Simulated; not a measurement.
CH2FNOSi (SMILES O[Si]1(F)C=N1)

The calculation's input:

```
crystal:
  periodic: [false, false, false]
  atoms:
    - {symbol: O, position_ang: [-0.687106, -0.282924, 1.605121]}
    - {symbol: Si, position_ang: [0.334047, -0.267159, 0.351459]}
    - {symbol: F, position_ang: [1.556845, -1.141489, 0.821076]}
    - {symbol: C, position_ang: [0.020465, 0.127805, -1.317462]}
    - {symbol: N, position_ang: [0.589806, 1.109448, -0.670436]}
    - {symbol: H, position_ang: [-1.478537, 0.254107, 1.534029]}
    - {symbol: H, position_ang: [-0.274219, 0.132213, -2.369485]}
basis:
  gaussian: {orbitals: def2-TZVPP}
hamiltonian: {xc: pbe0, dispersion: d4}
output: {orbitals: {seedname: orbitals}}
```

Launched as:

```sh
dft run in.yaml --threads 2 --pin off --events-out ev --progress --plain --max-ram 4352MiB
```

Geometry: PBE0-D4/def2-TZVP.

Computed with an electronic-structure code, RKS PBE0-D4/def2-TZVPP.

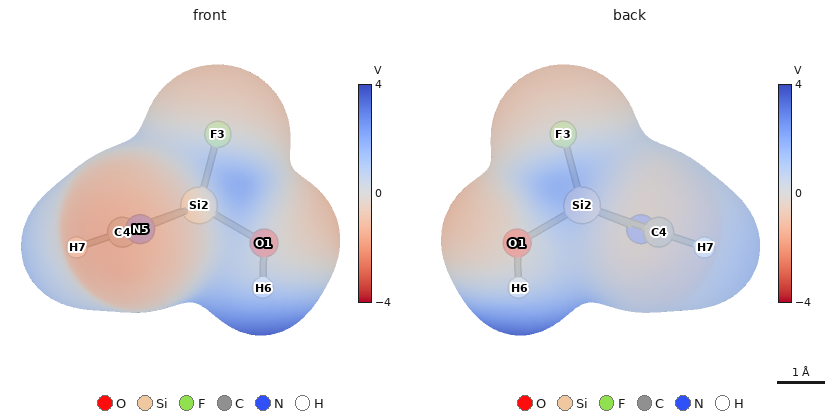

Figure 1. The electrostatic potential painted on the density surface at 0.002 e/bohr³, seen from the front and from behind; the colour scale runs from red (negative) to blue (positive).

Where is the surface potential most negative and most positive?

Answer. The most negative region (about −1.7 V) lies over N5, the most positive (about +3.3 V) over H6. N5 is a likely acceptor of a hydrogen bond.

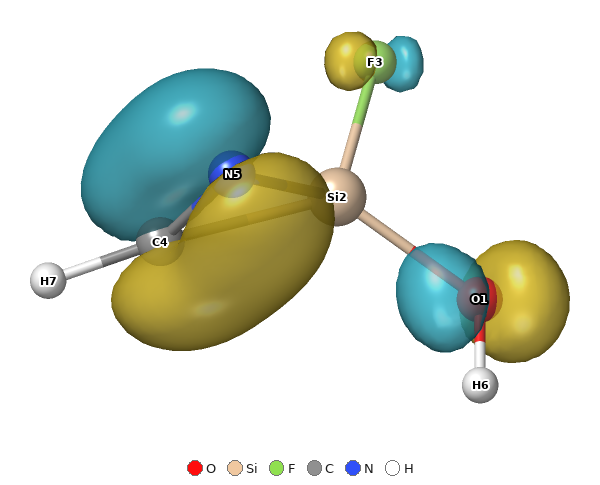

Figure 2. The HOMO−1 at ±0.2 Å⁻³ᐟ² (yellow and cyan are the two phases), seen at a tilt.

Where does this orbital lie, and at what energy?

Answer. It lies mainly on N5 (about 40 %), C4 (about 30 %) and O1 (about 15 %). Its energy is −10.21 eV.

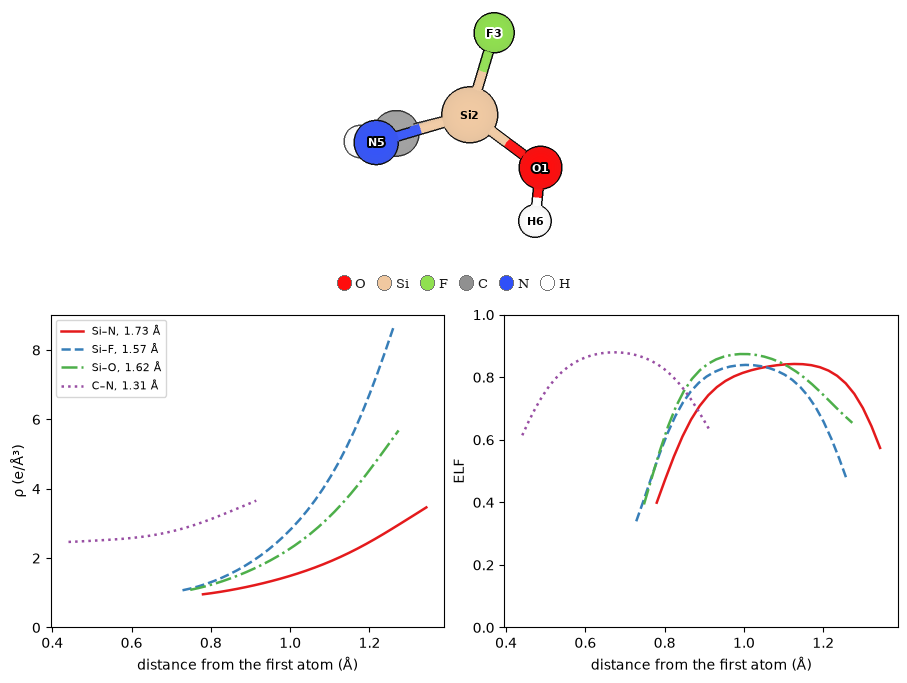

Figure 3. Total electron density and electron localisation function along straight lines between neighbouring atoms. The curves leave out the atomic cores. The structure is drawn too.

What can be read from the curves?

Answer. Si–N (1.73 Å): ρ at the midpoint is about 1.1 e/Å³; the ELF peaks at about 0.85 between the atoms (a polar covalent bond).
Si–F (1.57 Å): ρ at the midpoint is about 1.3 e/Å³; the ELF peaks at about 0.85 in the valence shell of F, 0.6 Å from its nucleus, and is about 0.55 at the midpoint.
Si–O (1.62 Å): ρ at the midpoint is about 1.3 e/Å³; the ELF peaks at about 0.85 between the atoms (a polar covalent bond).
C–N (1.31 Å): ρ is about 2.7 e/Å³ halfway; the ELF peaks at about 0.90 between the atoms: a covalent bond.

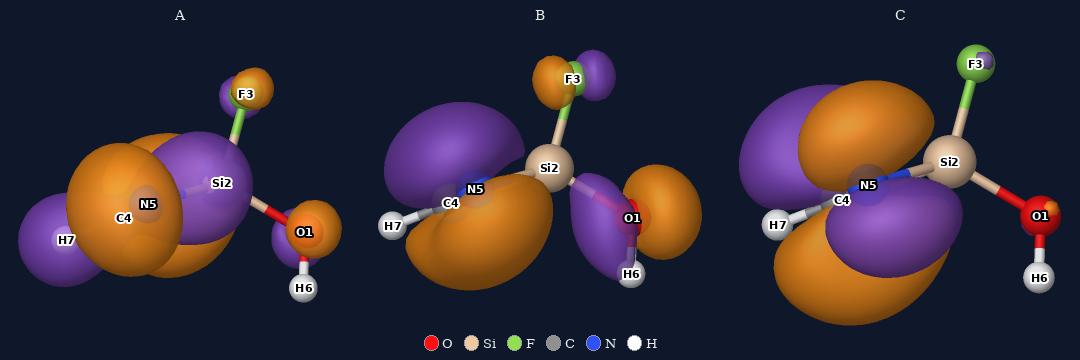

Figure 4. Three frontier orbitals at ±0.1 Å⁻³ᐟ² (orange and purple are the two phases), in no order.

Order the three orbitals by energy and name them.

Answer. B is the HOMO−1 (−10.21 eV). By Hirshfeld shares it lies mainly on N5 (about 40 %), C4 (about 30 %) and O1 (about 15 %). A is the HOMO (−6.85 eV). Its weight (Hirshfeld) is mainly on N5 (about 45 %), C4 (about 25 %) and Si2 (about 20 %). C is the LUMO (−1.16 eV). By Hirshfeld shares it lies mainly on C4 (about 40 %) and N5 (about 40 %); π-antibonding (π*) across C4–N5.

What is the HOMO–LUMO gap?

Answer. 5.69 eV between the orbital energies.

The PBE0-D4/def2-TZVPP single point behind this (7 atoms in its input) took 3.2 s of wall time on 2 threads of Arm Neoverse V1. The host was shared, and the program was a development build.
